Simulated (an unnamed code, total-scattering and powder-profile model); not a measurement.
# What does this PDF say?

The sample is crystalline CrSeS. G(r) = 4πr[ρ(r) − ρ₀] is calculated in real space: each pair gives a Gaussian of variance (Ui + Uj)(1 − δ₂/r² + Qbroad²r²) and weight bi bj/⟨b⟩², damped by exp(−(Qdamp r)²/2) and cut at Qmax. Settings: neutron weights, Uiso Se 0.0032, Cr 0.0046, S 0.0042 Å², Qmax 35 Å⁻¹, Qdamp 0.02 Å⁻¹, Qbroad 0.02 Å⁻¹, δ₂ 1 Å², r up to 12.0 Å.

```text
 1.00  -0.62   1.20  -0.75   1.40  -0.87   1.60  -0.99
 1.80  -1.10   2.00  -1.22   2.20  -0.33   2.40   4.31
 2.60  -1.20   2.80  -1.75   3.00   2.28   3.20   5.93
 3.40  -2.02   3.60  -2.23   3.80  -1.16   4.00   0.49
 4.20  -1.90   4.40   1.89   4.60  -1.46   4.80  -2.62
 5.00   2.46   5.20  -2.01   5.40   4.02   5.60  -1.53
 5.80  -3.52   6.00  -2.88   6.20   5.14   6.40   2.89
 6.60  -1.30   6.80  -0.78   7.00  -1.98   7.20  -3.91
 7.40   2.76   7.60  -2.35   7.80  -0.39   8.00   2.64
 8.20   2.65   8.40   1.04   8.60   3.31   8.80   1.19
 9.00  -2.42   9.20  -2.62   9.40  -1.39   9.60   1.07
 9.80   1.64  10.00   2.35  10.20   1.05  10.40  -3.41
10.60  -0.14  10.80   1.52  11.00  -0.91  11.20   1.62
11.40  -1.40  11.60  -1.34  11.80  -0.22  12.00   1.78
```
(pairs of r in Å and G in Å⁻²)

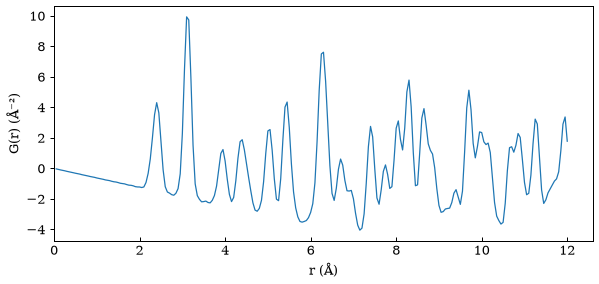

**Question.** Assign the peaks at low r and give the coordination.

| maximum (Å) | G (Å⁻²) | heaviest pairs near it |
| --- | --- | --- |
| 2.40 | 4.3 | Se–Cr 2.423 Å, 3 per Se on average; Cr–S 2.300 Å, 3 per Cr on average |
| 3.12 | 10.4 | Se–Se 3.127 Å, 6 per Se on average; Cr–Cr 3.127 Å, 6 per Cr on average |
| 3.94 | 1.3 | Se–Cr 3.956 Å, 3 per Se on average; Cr–S 3.882 Å, 3 per Cr on average |

Weights bi bj/⟨b⟩² an atom pair: Se–Se 2.74, Se–Cr 1.25, Se–S 0.98, Cr–Cr 0.57, Cr–S 0.45, S–S 0.35.

Further pairs under 3.3 Å, not among the heaviest above: Se–S 3.041 Å, 1 per Se; S–S 3.127 Å, 6 per S.

Below the shortest distance G follows −4πρ₀r with ρ₀ = 0.0493 Å⁻³, a slope of -0.620 Å⁻³. The cut at Qmax adds ripples of period 2π/Qmax = 0.18 Å.

The structure:

Space group R3m (no. 160), a = 3.1272 Å, c = 21.5445 Å.

| site | atom | x | y | z |
| --- | --- | --- | --- | --- |
| 3a | Se | 0 | 0 | 0.2621 |
| 3a | Cr | 0 | 0 | 0.0037 |
| 3a | S | 1/3 | 2/3 | 0.0698 |

A made-up structure: cell and coordinates come from a PBE relaxation of a made-up starting structure.

Measured cost: 2.1 min on 4 threads of Arm Neoverse V1, shared host (unnamed code, cell relaxation, PBE, spin-polarised, CrSeS, 3 atoms, k-mesh 9×9×9, cutoff 420 eV).

[Logs are printed without paths, hosts, clocks, repeated set-up lines and the standing remarks that a program may print on its own settings, such as how far it seeks lower states.]

[A formula made up here can match a known compound.]
